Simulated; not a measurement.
**B10Ru: what a guessed cell relaxes into**

Where does this trial cell of B10Ru go when cell and atoms are let free?

Program: an electronic-structure code. Level of theory: DFT PBE, scalar-relativistic, plane waves, PAW. These are calculated values, not measurements.

## 1. Starting point

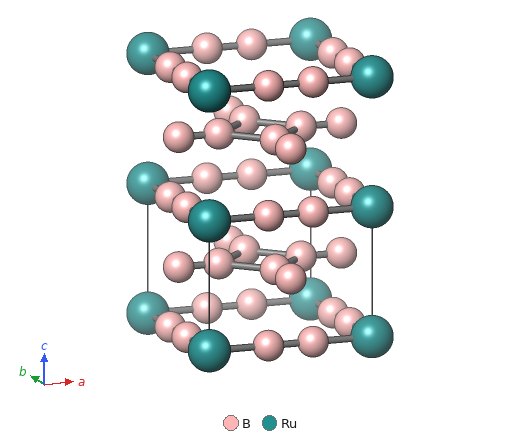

Start, viewed slightly off an axis; boron pink, ruthenium teal. 1×1×2 cells are drawn. Atoms on the faces are drawn again on the opposite ones.

Structure file:

```cif
data_structure
_symmetry_space_group_name_H-M 'P 1'
_symmetry_Int_Tables_number 1
_cell_length_a 4.8128
_cell_length_b 4.8128
_cell_length_c 3.6942
_cell_angle_alpha 90.000
_cell_angle_beta 90.000
_cell_angle_gamma 90.000
_cell_volume 85.57
loop_
_atom_site_label
_atom_site_type_symbol
_atom_site_fract_x
_atom_site_fract_y
_atom_site_fract_z
_atom_site_occupancy
B1 B 0.36288 0.00000 0.00000 1
B2 B 0.63712 0.00000 0.00000 1
B3 B 0.00000 0.36288 0.00000 1
B4 B 0.00000 0.63712 0.00000 1
B5 B 0.00000 0.50000 0.50000 1
B6 B 0.50000 0.00000 0.50000 1
B7 B 0.75240 0.50000 0.50000 1
B8 B 0.24760 0.50000 0.50000 1
B9 B 0.50000 0.75240 0.50000 1
B10 B 0.50000 0.24760 0.50000 1
Ru1 Ru 0.00000 0.00000 0.00000 1
```

A structure generator made this guess: random cell by space group and Wyckoff sites (P4/mmm, No. 123). Lengths come from tabulated atomic sizes and are only a guess.

## 2. The guess as it stands, on a coarse mesh

The input, input.yaml:

```yaml
crystal:
  lattice:
    - [4.81283427, 0.0, 0.0]
    - [0.0, 4.81283427, 0.0]
    - [0.0, 0.0, 3.69423082]
  atoms:
    - { symbol: B, position: [0.36287608, 0.0, 0.0] }
    - { symbol: B, position: [0.63712392, 0.0, 0.0] }
    - { symbol: B, position: [0.0, 0.36287608, 0.0] }
    - { symbol: B, position: [0.0, 0.63712392, 0.0] }
    - { symbol: B, position: [0.0, 0.5, 0.5] }
    - { symbol: B, position: [0.5, 0.0, 0.5] }
    - { symbol: B, position: [0.75239769, 0.5, 0.5] }
    - { symbol: B, position: [0.24760231, 0.5, 0.5] }
    - { symbol: B, position: [0.5, 0.75239769, 0.5] }
    - { symbol: B, position: [0.5, 0.24760231, 0.5] }
    - { symbol: Ru, position: [0.0, 0.0, 0.0] }
basis:
  ecutwfc: 420
kpoints:
  mp_grid: { grid: [4, 4, 6] }
hamiltonian:
  xc: pbe
scf:
  occupations: { method: gaussian, width: 0.1 }
  lower_state_search: "off"
output:
  forces: true
  stress: true
  eigenvalues: true
```

The run is started by

```console
> dft run input.yaml --threads 1 --pin off --max-ram 2560MiB --backend cpu --events-out ev --progress --plain --runs-dir out
```

Log (excerpt; [...] marks lines left out):

```text
Warning: RAYON_NUM_THREADS=1 ignored (pool sized by the plan → 1); use --threads N
[...]
Pseudopotentials: kind: paw
Pseudopotential: B, paw, valence charge 3, recommended cutoff 420 eV (normal), B.paw
Pseudopotential: Ru, paw, valence charge 16, recommended cutoff 420 eV (normal), Ru.paw
Functional definition: PBE
[...]
Crystal: 11 atoms, lattice volume = 85.571 Å³
Basis set: ecut = 420 eV, 1633 PW (Γ), exchange–correlation on 72×72×50 points (8 copies of the dense FFT grid, shifted against one another)
Bands: 34, of which v1, the nominal top of the filled ones, is band 23 counted from 1 (22 counted from 0)
Symmetry: 16 space group operations
Space group: P4/mmm (ITA 123), of the structure as read, at distance tolerance 4.4e-5 Å
[...]
Entropy (-TS):   -0.014839 eV (-1.349 meV/atom)
Fermi energy:    10.985015 eV
[...]
--- Forces (eV/Å), atoms counted from 1 ---
  atom   1  B     -6.18544360     0.00000000     0.00000000
  atom   2  B      6.18544360     0.00000000     0.00000000
  atom   3  B      0.00000000    -6.18544360     0.00000000
  atom   4  B      0.00000000     6.18544360     0.00000000
  atom   5  B      0.00000000    -0.00000000     0.00000000
  atom   6  B     -0.00000000     0.00000000     0.00000000
  atom   7  B    -25.33105510     0.00000000     0.00000000
  atom   8  B     25.33105510     0.00000000     0.00000000
[...]
--- Stress (GPa, compression-positive) ---
      200.063172       0.000000       0.000000
        0.000000     200.063172       0.000000
        0.000000       0.000000      11.380360
  P = ⅓ Tr σ = 137.1689 GPa (1371.689 kbar)
--- Band table (eV; the first three rows and the last of 24) ---
[...]
```

Wall time 9.7 s (1 thread of Intel Xeon at 2.50GHz (Skylake/Cascade Lake), shared host); peak memory 0.38 GiB.

Read-out: pressure 137.2 GPa, largest force 25.33 eV/Å, gap on this mesh none (metal). A cheap, loose relaxation comes first.

(Part 1 of 4 ends here.)
